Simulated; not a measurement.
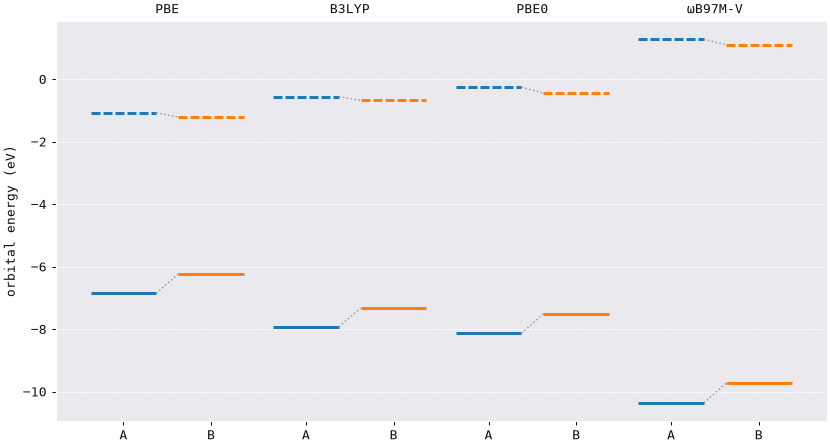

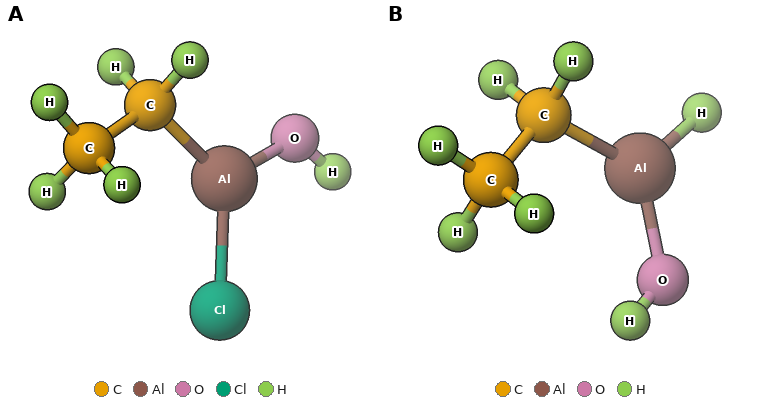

One change: A, C₂H₆AlClO (SMILES C[CH2][Al]([OH])[Cl]), becomes B, C₂H₇AlO (SMILES C[CH2][AlH][OH]). Cl on Al is replaced by H. HOMO (solid) and LUMO (dashed) computed in def2-TZVPP at PBE0-D4/def2-TZVP geometries, both minima by their frequencies, gas phase. Empty levels above zero depend strongly on the basis.

### What does the change do to HOMO and LUMO?

PBE: the HOMO rises by 0.62 eV, the LUMO falls by 0.14 eV, and the separation goes from 5.78 to 5.02 eV. B3LYP: the HOMO rises by 0.60 eV, the LUMO falls by 0.12 eV, and the separation goes from 7.37 to 6.65 eV. PBE0: the HOMO rises by 0.62 eV, the LUMO falls by 0.19 eV, and the separation goes from 7.88 to 7.07 eV. ωB97M-V: the HOMO rises by 0.62 eV, the LUMO falls by 0.18 eV, and the separation goes from 11.63 to 10.84 eV.

### Do the functionals agree on the effect?

They agree on the direction for both levels; the HOMO shift lies between 0.60 and 0.62 eV and the LUMO shift between −0.19 and −0.12 eV, while the separations themselves differ by up to 5.9 eV between functionals.

Known limits of this run: one conformer of each flexible molecule.
